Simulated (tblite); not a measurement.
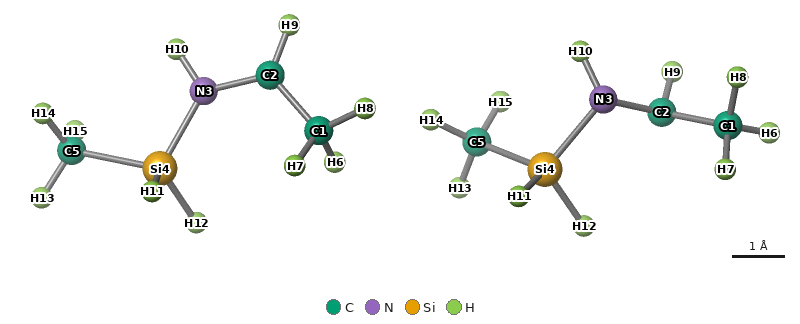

Two geometries of C₃H₁₀NSi (multiplicity 2), drawn at one scale. One is the start of a relaxation, the other its converged end. The picture is a ball-and-stick view, seen at a tilt.

Method: tblite, GFN2-xTB geometry optimisation, gas phase. 

> Which geometry has the lower energy?

The left one is the relaxed one. Over 94 geometry steps the energy falls by 96.6 kJ/mol. The atom that moves furthest after the best rigid fit is H9 (1.37 Å). Largest moves by element: H 1.37 Å, C 0.89 Å, N 0.74 Å, Si 0.46 Å. Some distances before and after: C2–N3 1.438 → 1.376 Å, N3–Si4 1.780 → 1.729 Å, C5–H15 1.128 → 1.086 Å, N3–H10 1.049 → 1.009 Å. Among the angles between lasting bonds that change: C2–N3–Si4 107.0° → 129.0°, C1–C2–H9 107.4° → 120.2°, C1–C2–N3 114.2° → 120.3°. Among other motions, groups turn about Si4–C5 by about 25°.

Run time: the GFN2-xTB geometry optimisation behind this (15 atoms in its input) needed 0.52 s (wall time) on one thread of Arm Neoverse V1, with a peak memory of 0.18 GiB. The host was shared, so the time is rough.
